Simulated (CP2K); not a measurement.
# Pyrrole monohydrate: bond lengths and angles

Pyrrole monohydrate (C₄H₇NO), its geometry optimised with PBE in CP2K. Hydrogen atoms carry no label.

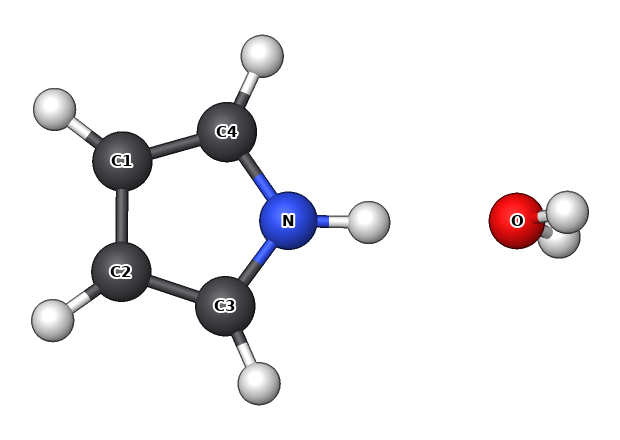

All atoms other than hydrogen lie in one plane, to within 0.01 Å. Among the bonds without hydrogen the shortest is a C–N bond with 1.375 Å, the longest a C–C bond with 1.425 Å.

```
 bond  length (Å)
C1–C2       1.425
C1–C4       1.386
C2–C3       1.386
 C3–N       1.375
 N–C4       1.376
```

| angle | degrees |
| --- | --- |
| C2–C1–C4 | 107.3 |
| C1–C2–C3 | 107.3 |
| C2–C3–N | 107.8 |
| C3–N–C4 | 109.7 |
| C1–C4–N | 107.8 |

Measured cost: 2.4 min on 2 threads of Arm Neoverse V2, shared host (CP2K, relaxation, PBE, C4H7NO, 13 atoms, basis TZV2P-MOLOPT).
